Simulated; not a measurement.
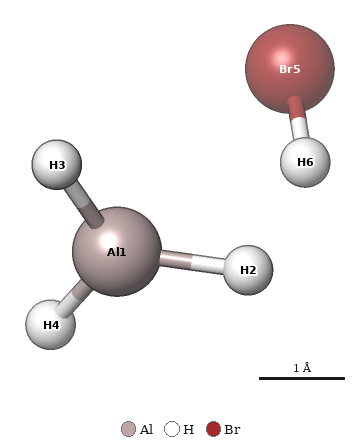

Fig. 1: The input geometry (ball-and-stick view, seen at a tilt; atoms are numbered from 1 in the order of the input). Sticks mark near contacts. Bond lengths as drawn: Al–H 1.57 to 1.58 Å and Br–H 1.51 Å.

## AlH₄Br: geometry relaxation

System: AlH₄Br.
Method: RKS PBE0-D4/def2-SVP.

It belongs to a series of runs on one base structure; here: end point A relaxed. Figures and captions count atoms from 1; the log counts them from 0 in places.

### Input file
```yaml
crystal:
  periodic: [false, false, false]
  atoms:
    - { symbol: Al, position_ang: [-0.00633, 0.250454, -0.051974] }
    - { symbol: H, position_ang: [0.00015, 0.244249, 1.522402] }
    - { symbol: H, position_ang: [1.379274, 0.310372, -0.813456] }
    - { symbol: H, position_ang: [-1.398162, 0.260454, -0.803718] }
    - { symbol: Br, position_ang: [0.112038, -3.019149, 1.458617] }
    - { symbol: H, position_ang: [0.068729, -1.578081, 1.892828] }
basis:
  gaussian: { orbitals: def2-SVP }
hamiltonian:
  xc: pbe0
  dispersion: d4
relax:
  f_tol: 0.03
  max_steps: 50
```

Run as:
```bash
dft run input.yaml --threads 1 --pin off --max-ram 2048MiB --backend cpu --events-out ev --progress --plain --runs-dir out
```

### The program's output
```
The last accepted step is kept in [file] (removed where the run ends without a failure and the disk answers)
Engine: dft, aarch64-unknown-linux-gnu
Functional definition: PBE0
  parameter a = 0.25
  parameter kappa = 0.804
  parameter beta = 0.06672455060314922
  exchange = (1 - a)*pbe_x(kappa = kappa, mu = beta*pi^2/3) + a*exact_x
  correlation = pbe_c(beta = beta)
719 factors; integrals over basis functions are off by at most 6.3e-4 eV
mean field evaluation 1: about -76685.1300 eV, gradient 1.0e1 eV
mean field evaluation 2: about -76685.4424 eV, gradient 3.5e0 eV
mean field evaluation 4: about -76685.4867 eV, gradient 1.6e-1 eV
mean field evaluation 8: about -76685.4908 eV, gradient 8.0e-3 eV
mean field -76685.49081147 eV, -2818.1398080290 hartree, gradient 4.8e-5 eV, S^2 0.000000; 0 other end points of the search recorded, 0 dependent functions left out
the calculation of the forces begins
reference -76685.49083936 eV, -2818.1398090538 hartree; 26, 26 occupied and 44, 44 virtual orbitals, 719 factors
relax step   1: F+E_penalty+E_count = -76685.55546866 eV  Δ(F+E_penalty+E_count) = +0.000e0 eV  max|allowed force component| = 1.405e0 eV/Å  Δτ_max = 0.0000 Å  (22 SCF iters, accepted)
these checks for a lower state are left out or cut short: starts, cluster_reference, orbital_swaps, neighbouring_geometries, increment
719 factors; integrals over basis functions are off by at most 8.7e-4 eV
mean field evaluation 16: about -76685.5693 eV, gradient 7.7e-2 eV
mean field -76685.56939778 eV, -2818.1426960226 hartree, gradient 8.4e-5 eV, S^2 0.000000; 0 other end points of the search recorded, 0 dependent functions left out
[... from here on the field's lines of each further geometry are left out, up to the last ...]
relax step   2: F+E_penalty+E_count = -76685.63808615 eV  Δ(F+E_penalty+E_count) = -8.262e-2 eV  max|allowed force component| = 1.526e-1 eV/Å  Δτ_max = 0.1935 Å  (22 SCF iters, accepted)
relax step   3: F+E_penalty+E_count = -76685.66117907 eV  Δ(F+E_penalty+E_count) = -2.309e-2 eV  max|allowed force component| = 3.397e-1 eV/Å  Δτ_max = 0.1228 Å  (22 SCF iters, accepted)
relax step   4: F+E_penalty+E_count = -76685.71506017 eV  Δ(F+E_penalty+E_count) = -5.388e-2 eV  max|allowed force component| = 4.338e-1 eV/Å  Δτ_max = 0.1949 Å  (25 SCF iters, accepted)
relax step   5: F+E_penalty+E_count = -76685.72959382 eV  Δ(F+E_penalty+E_count) = -1.453e-2 eV  max|allowed force component| = 3.457e-1 eV/Å  Δτ_max = 0.1909 Å  (24 SCF iters, accepted)
relax step   6: F+E_penalty+E_count = -76685.74640468 eV  Δ(F+E_penalty+E_count) = -1.681e-2 eV  max|allowed force component| = 1.294e-1 eV/Å  Δτ_max = 0.0836 Å  (22 SCF iters, accepted)
relax step   7: F+E_penalty+E_count = -76685.75309609 eV  Δ(F+E_penalty+E_count) = -6.691e-3 eV  max|allowed force component| = 2.444e-1 eV/Å  Δτ_max = 0.0394 Å  (22 SCF iters, accepted)
relax step   8: F+E_penalty+E_count = -76685.76487789 eV  Δ(F+E_penalty+E_count) = -1.178e-2 eV  max|allowed force component| = 3.446e-1 eV/Å  Δτ_max = 0.0401 Å  (22 SCF iters, accepted)
relax step   9: F+E_penalty+E_count = -76685.85604623 eV  Δ(F+E_penalty+E_count) = -9.117e-2 eV  max|allowed force component| = 8.604e-1 eV/Å  Δτ_max = 0.1343 Å  (26 SCF iters, accepted)
relax step  10: F+E_penalty+E_count = -76686.12652672 eV  Δ(F+E_penalty+E_count) = -2.705e-1 eV  max|allowed force component| = 1.290e0 eV/Å  Δτ_max = 0.1950 Å  (26 SCF iters, accepted)
relax step  11: F+E_penalty+E_count = -76686.54506088 eV  Δ(F+E_penalty+E_count) = -4.185e-1 eV  max|allowed force component| = 3.100e0 eV/Å  Δτ_max = 0.1953 Å  (26 SCF iters, accepted)
relax step  12: F+E_penalty+E_count = -76686.94752537 eV  Δ(F+E_penalty+E_count) = -4.025e-1 eV  max|allowed force component| = 6.071e-1 eV/Å  Δτ_max = 0.1949 Å  (24 SCF iters, accepted)
relax step  13: F+E_penalty+E_count = -76687.03928166 eV  Δ(F+E_penalty+E_count) = -9.176e-2 eV  max|allowed force component| = 8.257e-1 eV/Å  Δτ_max = 0.1729 Å  (25 SCF iters, accepted)
relax step  14: F+E_penalty+E_count = -76687.05095996 eV  Δ(F+E_penalty+E_count) = -1.168e-2 eV  max|allowed force component| = 6.805e-1 eV/Å  Δτ_max = 0.1468 Å  (22 SCF iters, accepted)
relax step  15: F+E_penalty+E_count = -76687.05643044 eV  Δ(F+E_penalty+E_count) = -5.470e-3 eV  max|allowed force component| = 6.175e-1 eV/Å  Δτ_max = 0.0957 Å  (22 SCF iters, accepted)
relax step  16: F+E_penalty+E_count = -76687.06902162 eV  Δ(F+E_penalty+E_count) = -1.259e-2 eV  max|allowed force component| = 3.343e-1 eV/Å  Δτ_max = 0.1265 Å  (22 SCF iters, accepted)
relax step  17: F+E_penalty+E_count = -76687.08219096 eV  Δ(F+E_penalty+E_count) = -1.317e-2 eV  max|allowed force component| = 3.634e-2 eV/Å  Δτ_max = 0.0494 Å  (22 SCF iters, accepted)
the calculation of the forces begins
reference -76687.00700156 eV, -2818.1955269871 hartree; 26, 26 occupied and 44, 44 virtual orbitals, 721 factors
relax step  18: F+E_penalty+E_count = -76687.08235038 eV  Δ(F+E_penalty+E_count) = -1.594e-4 eV  max|allowed force component| = 5.989e-3 eV/Å  Δτ_max = 0.0049 Å  (17 SCF iters, accepted)
```

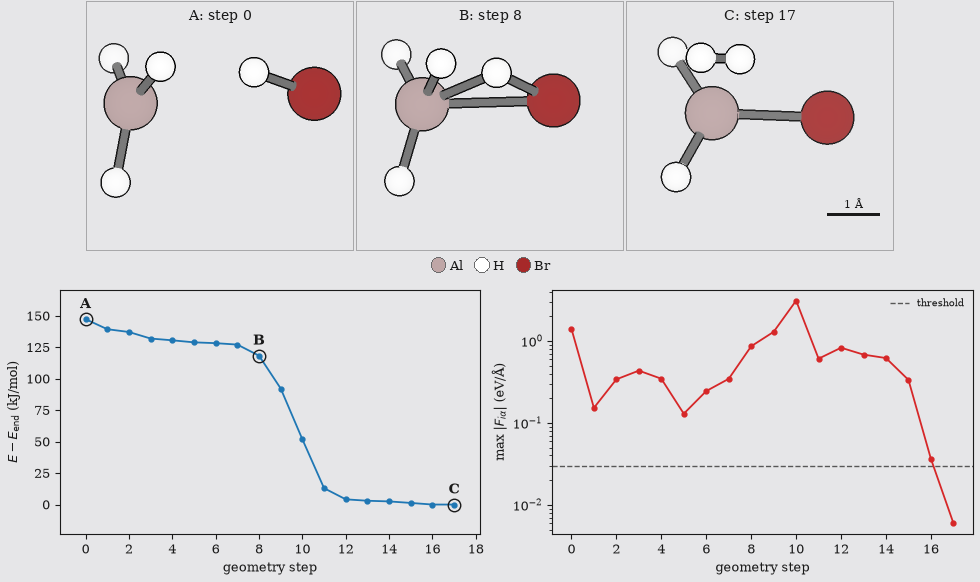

Fig. 2: Frames of the relaxation (ball-and-stick view, seen at a tilt) above the curves, on which the letters mark them (the first geometry is step 0 here and step 1 in the log).

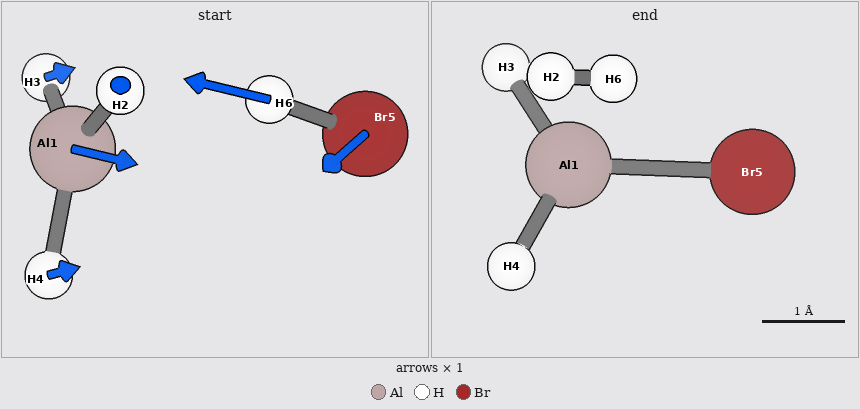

Fig. 3: Before (left) and after (right) the relaxation, at one scale (ball-and-stick view, seen at a tilt). The blue arrows give the displacements, at true length. After 17 geometry steps the energy has fallen by 147.3 kJ/mol. The largest force component goes from 1.4 to 0.006 eV/Å. The largest move after the best rigid fit is that of H6, 1.21 Å. By element the largest moves are H 1.21 Å, Br 1.06 Å, Al 0.93 Å. Distances before and after: Br5–H6 1.506 → 2.983 Å, Al1–Br5 3.604 → 2.276 Å, H2–H6 1.861 → 0.768 Å, Al1–H2 1.574 → 2.264 Å. New bonds form: Al1–Br5 (3.60 → 2.28 Å), H2–H6 (1.86 → 0.77 Å). Bonds break: Al1–H2 (1.57 → 2.26 Å), Br5–H6 (1.51 → 2.98 Å). (Atoms are counted from 1 in the order of the input.)

```
721 factors; integrals over basis functions are off by at most 8.2e-4 eV
mean field -76687.00697595 eV, -2818.1955260458 hartree, gradient 8.5e-5 eV, S^2 0.000000; 1 other end points of the search recorded, 0 dependent functions left out
the calculation of the forces begins
reference -76687.00700156 eV, -2818.1955269871 hartree; 26, 26 occupied and 44, 44 virtual orbitals, 721 factors
Total energy: -76687.08237600 eV, -2818.1982969465 hartree
Atom 0 at     0.024134    -0.668569    -0.170171 Å, force    -0.005989    -0.002198     0.001652 eV/Å
Atom 1 at     0.008756     0.365148     1.843841 Å, force     0.000007    -0.001176     0.000118 eV/Å
Atom 2 at     1.400370     0.046061    -0.472332 Å, force     0.001368     0.001399    -0.000838 eV/Å
Atom 3 at    -1.393510    -0.031415    -0.455678 Å, force     0.003631     0.000537    -0.000245 eV/Å
Atom 4 at     0.087371    -2.867805     0.410862 Å, force     0.000960     0.000134    -0.000339 eV/Å
Atom 5 at     0.028578    -0.375122     2.048177 Å, force     0.000022     0.001304    -0.000348 eV/Å
Dipole moment:    -0.008102     0.347988     0.159396 e Å
```

### Trajectory as extended XYZ (Å, eV, eV/Å), 18 frames, from step=1 to step=18
```
6
Properties=species:S:1:pos:R:3:forces:R:3 step=1 energy=-76685.55547
Al   -0.0063    0.2505   -0.0520    0.0101  -0.1447  -0.3323
H     0.0001    0.2442    1.5224    0.0030  -0.0467   0.4276
H     1.3793    0.3104   -0.8135    0.0434   0.0094  -0.0226
H    -1.3982    0.2605   -0.8037   -0.0487   0.0047  -0.0227
Br    0.1120   -3.0191    1.4586   -0.0444   1.4055   0.3032
H     0.0687   -1.5781    1.8928    0.0366  -1.2281  -0.3533
6
Properties=species:S:1:pos:R:3:forces:R:3 step=2 energy=-76685.63809
Al   -0.0028    0.1610   -0.0217    0.0061  -0.1173  -0.1232
H     0.0038    0.1527    1.5770   -0.0022   0.1316   0.1180
H     1.3824    0.2655   -0.7873    0.0055  -0.0214   0.0390
H    -1.3971    0.2131   -0.7759   -0.0053  -0.0267   0.0392
Br    0.1050   -2.8462    1.3723   -0.0012  -0.0507  -0.1526
H     0.0644   -1.4778    1.8404   -0.0030   0.0845   0.0796
6
Properties=species:S:1:pos:R:3:forces:R:3 step=3 energy=-76685.66118
Al   -0.0005    0.1103    0.0083    0.0063  -0.1621  -0.1238
H     0.0049    0.1543    1.6132   -0.0031   0.1864   0.0869
H     1.3874    0.2114   -0.7528    0.0006  -0.0116   0.0508
H    -1.3979    0.1565   -0.7409    0.0003  -0.0187   0.0513
Br    0.1008   -2.7588    1.2861    0.0060  -0.3337  -0.2889
H     0.0611   -1.4055    1.7907   -0.0102   0.3397   0.2238
6
Properties=species:S:1:pos:R:3:forces:R:3 step=4 energy=-76685.71506
Al    0.0043   -0.0115    0.0517    0.0013   0.1120  -0.0905
H     0.0057    0.2475    1.6612    0.0036  -0.0983  -0.0575
H     1.3963    0.1361   -0.6936    0.0016  -0.0635   0.0363
H    -1.4002    0.0725   -0.6800    0.0011  -0.0722   0.0374
Br    0.0935   -2.6499    1.1246    0.0029  -0.3118  -0.3358
H     0.0561   -1.3264    1.7408   -0.0105   0.4338   0.4101
6
Properties=species:S:1:pos:R:3:forces:R:3 step=5 energy=-76685.72959
Al    0.0069   -0.0530    0.0552   -0.0008   0.0143  -0.0592
H     0.0084    0.2177    1.6707    0.0009   0.0527   0.0753
H     1.4084    0.0813   -0.6713    0.0024   0.0638   0.0117
H    -1.4075    0.0097   -0.6563   -0.0038   0.0576   0.0140
Br    0.0848   -2.5194    0.9855    0.0082  -0.3457   0.0956
H     0.0547   -1.2679    1.8209   -0.0070   0.1573  -0.1374
6
Properties=species:S:1:pos:R:3:forces:R:3 step=6 energy=-76685.74640
Al    0.0074   -0.0394    0.0497    0.0017  -0.0509  -0.0448
H     0.0105    0.2177    1.6657   -0.0001  -0.0289   0.0408
H     1.4078    0.1089   -0.6768   -0.0051   0.0088   0.0188
H    -1.4077    0.0322   -0.6599    0.0056   0.0077   0.0200
Br    0.0855   -2.5796    1.0436    0.0002  -0.0662  -0.0323
H     0.0522   -1.2715    1.7824   -0.0024   0.1294  -0.0025
6
Properties=species:S:1:pos:R:3:forces:R:3 step=7 energy=-76685.75310
Al    0.0086   -0.0551    0.0461    0.0011  -0.0703  -0.0507
H     0.0119    0.1907    1.6692    0.0004  -0.0292   0.0502
H     1.4117    0.1128   -0.6697   -0.0115   0.0073   0.0213
H    -1.4109    0.0326   -0.6514    0.0111   0.0092   0.0202
Br    0.0839   -2.5736    1.0502    0.0040  -0.1615  -0.0986
H     0.0505   -1.2390    1.7602   -0.0051   0.2444   0.0576
6
Properties=species:S:1:pos:R:3:forces:R:3 step=8 energy=-76685.76488
Al    0.0093   -0.0782    0.0430    0.0019  -0.0880  -0.0755
H     0.0128    0.1656    1.6733    0.0011  -0.0555   0.0762
H     1.4144    0.1146   -0.6613   -0.0130   0.0067   0.0272
H    -1.4134    0.0332   -0.6431    0.0119   0.0097   0.0258
Br    0.0830   -2.5645    1.0487    0.0060  -0.2175  -0.1310
H     0.0495   -1.2023    1.7441   -0.0079   0.3446   0.0772
6
Properties=species:S:1:pos:R:3:forces:R:3 step=9 energy=-76685.85605
Al    0.0107   -0.1660    0.0372    0.0045  -0.1822  -0.3805
H     0.0126    0.0914    1.6950    0.0134  -0.2167   0.1846
H     1.4161    0.1184   -0.6367   -0.0331   0.0157   0.0999
H    -1.4157    0.0411   -0.6202    0.0308   0.0166   0.0987
Br    0.0832   -2.5410    1.0300    0.0135  -0.4939  -0.3142
H     0.0489   -1.0757    1.6994   -0.0291   0.8604   0.3115
6
Properties=species:S:1:pos:R:3:forces:R:3 step=10 energy=-76686.12653
Al    0.0163   -0.3020    0.0185    0.0092  -0.3361  -1.2284
H     0.0233   -0.0154    1.7298   -0.0318   0.8729   0.4331
H     1.4141    0.1399   -0.6123   -0.1643   0.0090   0.2791
H    -1.4134    0.0515   -0.5935    0.1567   0.0332   0.2694
Br    0.0792   -2.5228    0.9889    0.0316  -1.2899  -0.7277
H     0.0362   -0.8829    1.6733   -0.0014   0.7110   0.9745
6
Properties=species:S:1:pos:R:3:forces:R:3 step=11 energy=-76686.54506
Al    0.0210   -0.4576   -0.0502   -0.0006  -0.3809  -0.9420
H     0.0237    0.0268    1.7670   -0.0451   3.1004   0.4054
H     1.4057    0.1515   -0.5658   -0.1928  -0.0820   0.2360
H    -1.4055    0.0616   -0.5471    0.1962  -0.0525   0.2242
Br    0.0802   -2.6174    0.8686    0.0194  -0.5975  -0.6107
H     0.0306   -0.6967    1.7321    0.0228  -1.9875   0.6870
6
Properties=species:S:1:pos:R:3:forces:R:3 step=12 energy=-76686.94752
Al    0.0217   -0.5577   -0.1073   -0.0076   0.1019  -0.3493
H     0.0193    0.1747    1.8165   -0.0071   0.1071   0.0934
H     1.3834    0.1146   -0.5312    0.0737   0.0080   0.0636
H    -1.3819    0.0321   -0.5163   -0.0736   0.0115   0.0625
Br    0.0826   -2.6879    0.6870    0.0188  -0.6071  -0.1525
H     0.0307   -0.6074    1.8559   -0.0041   0.3784   0.2823
6
Properties=species:S:1:pos:R:3:forces:R:3 step=13 energy=-76687.03928
Al    0.0235   -0.6589   -0.1853   -0.0210   0.6580  -0.0734
H     0.0169    0.2735    1.8653   -0.0136   0.8257  -0.1229
H     1.3972    0.0956   -0.4953   -0.1637  -0.1831   0.0073
H    -1.3946    0.0151   -0.4805    0.1753  -0.1706   0.0056
Br    0.0858   -2.7881    0.5461    0.0134  -0.4420  -0.0325
H     0.0269   -0.4688    1.9544    0.0097  -0.6880   0.2159
6
Properties=species:S:1:pos:R:3:forces:R:3 step=14 energy=-76687.05096
Al    0.0220   -0.6134   -0.1781    0.0207  -0.6805   0.1768
H     0.0138    0.2886    1.8142   -0.0022   0.0807   0.1456
H     1.3991    0.0658   -0.5202    0.0691   0.0702   0.0254
H    -1.3947   -0.0129   -0.5048   -0.0736   0.0669   0.0260
Br    0.0876   -2.8310    0.4980   -0.0121   0.3897  -0.1869
H     0.0278   -0.4288    2.0956   -0.0019   0.0729  -0.1868
6
Properties=species:S:1:pos:R:3:forces:R:3 step=15 energy=-76687.05643
Al    0.0231   -0.6638   -0.2074   -0.0107   0.1860   0.1850
H     0.0131    0.3365    1.8681    0.0091  -0.5782   0.0605
H     1.4152    0.0784   -0.4842   -0.2486  -0.1818  -0.0184
H    -1.4116    0.0010   -0.4684    0.2672  -0.1744  -0.0185
Br    0.0887   -2.8440    0.4961   -0.0065   0.1309  -0.1513
H     0.0272   -0.4398    2.0005   -0.0105   0.6175  -0.0573
6
Properties=species:S:1:pos:R:3:forces:R:3 step=16 energy=-76687.06902
Al    0.0242   -0.6648   -0.1226   -0.0055   0.0894  -0.3343
H     0.0082    0.3904    1.8725    0.0002  -0.0211  -0.0543
H     1.3996    0.0275   -0.4830   -0.0101   0.0373   0.0924
H    -1.3918   -0.0504   -0.4666    0.0091   0.0399   0.0921
Br    0.0871   -2.8734    0.3730    0.0053  -0.1210   0.1224
H     0.0284   -0.3611    2.0314    0.0010  -0.0246   0.0818
6
Properties=species:S:1:pos:R:3:forces:R:3 step=17 energy=-76687.08219
Al    0.0235   -0.6672   -0.1720    0.0074  -0.0286   0.0255
H     0.0092    0.3638    1.8449   -0.0005   0.0131  -0.0057
H     1.3987    0.0452   -0.4713    0.0295   0.0185  -0.0125
H    -1.3917   -0.0314   -0.4546   -0.0363   0.0183  -0.0130
Br    0.0880   -2.8647    0.4139   -0.0005  -0.0101  -0.0026
H     0.0280   -0.3775    2.0439    0.0005  -0.0111   0.0083
6
Properties=species:S:1:pos:R:3:forces:R:3 step=18 energy=-76687.08235
Al    0.0241   -0.6686   -0.1702   -0.0060  -0.0022   0.0017
H     0.0088    0.3651    1.8438    0.0000  -0.0012   0.0001
H     1.4004    0.0461   -0.4723    0.0014   0.0014  -0.0008
H    -1.3935   -0.0314   -0.4557    0.0036   0.0005  -0.0002
Br    0.0874   -2.8678    0.4109    0.0010   0.0001  -0.0003
H     0.0286   -0.3751    2.0482    0.0000   0.0013  -0.0003
```

### Summary

| quantity | value |
| --- | --- |
| outcome | converged |
| total energy | −76687.0824 eV |
| mean-field energy | −76687.0070 eV |
| largest force (length of the vector) at the end | 0.007 eV/Å |
| hardware | 1 thread of Arm Neoverse V1, 24 GiB of memory available, shared host |
| wall time | 39 s |
| peak memory | 0.13 GiB |
